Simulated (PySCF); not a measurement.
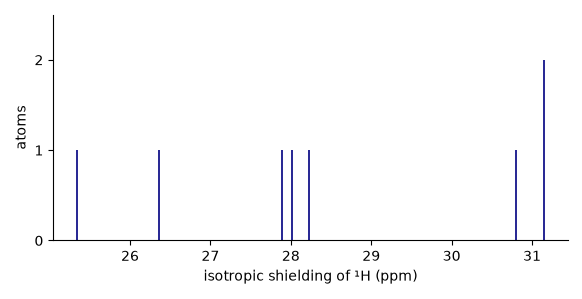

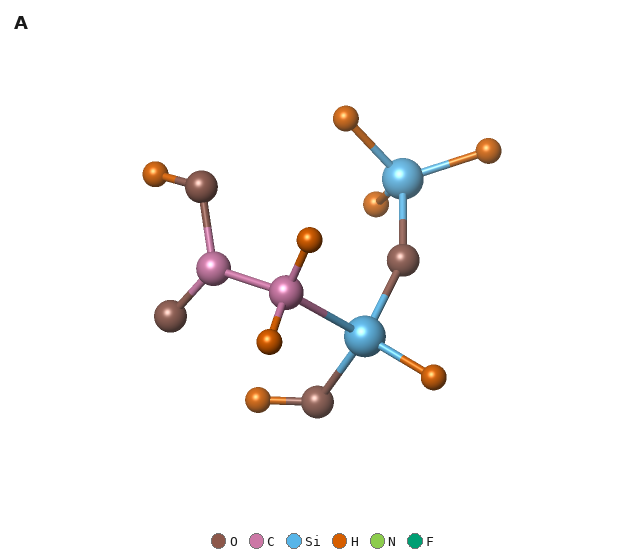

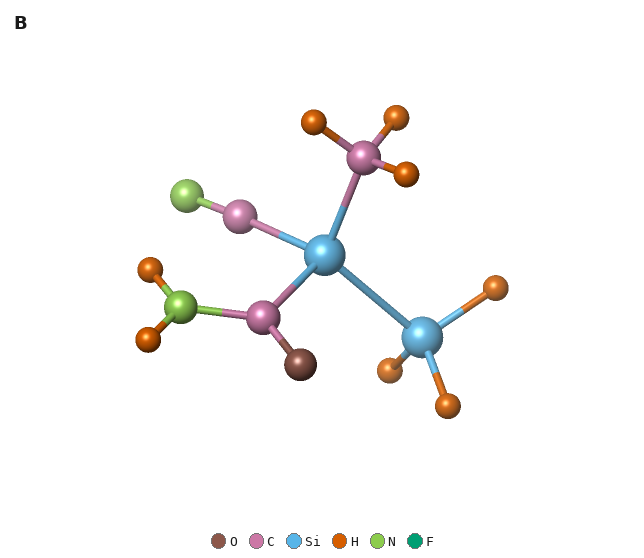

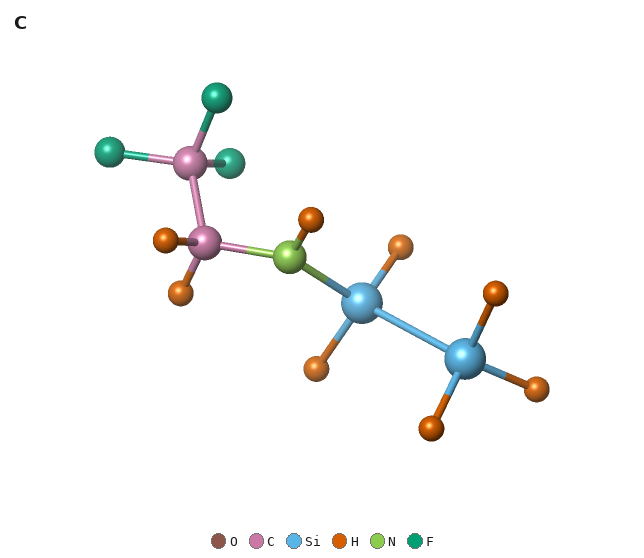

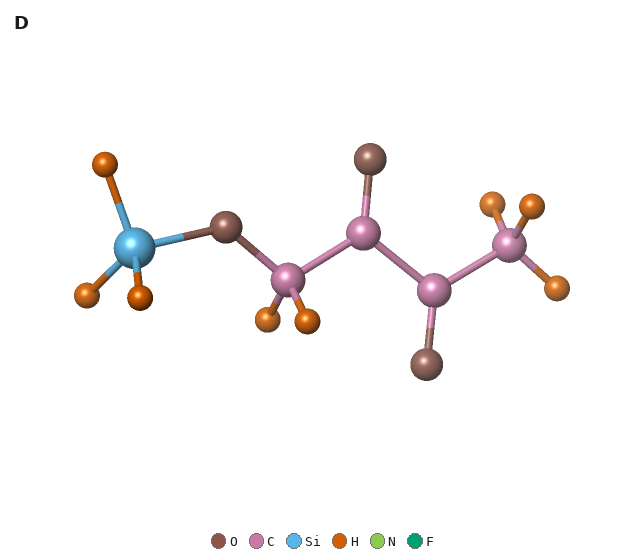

The sticks are computed shieldings of one of the molecules, for one fixed geometry (GFN2-xTB) with near-equal lines merged to their mean. Low shielding means a high chemical shift. Method: GIAO PBE0/pcSseg-1 NMR shielding, non-relativistic, gas phase (PySCF 2.14.0).

### Which molecule gives this pattern?

B, `C[Si@]([SiH3])(C#N)C(N)=O`. Its 8 H atoms give lines at 25.34, 26.36, 27.89, 28.02, 28.22, 30.80, 31.15 (2 atoms) ppm.

The geometry is semi-empirical. Around Si such bond lengths and angles can be off by a tenth of an ångström or more and by several degrees, and values that hang on the shape move with them.

Run times: 4 timed runs behind this (PBE0/pcSseg-1 NMR shielding; inputs of 16 atoms) took 51 to 59 s of wall time each, on one thread of Arm Neoverse N1. The hosts were shared, so the times are rough.
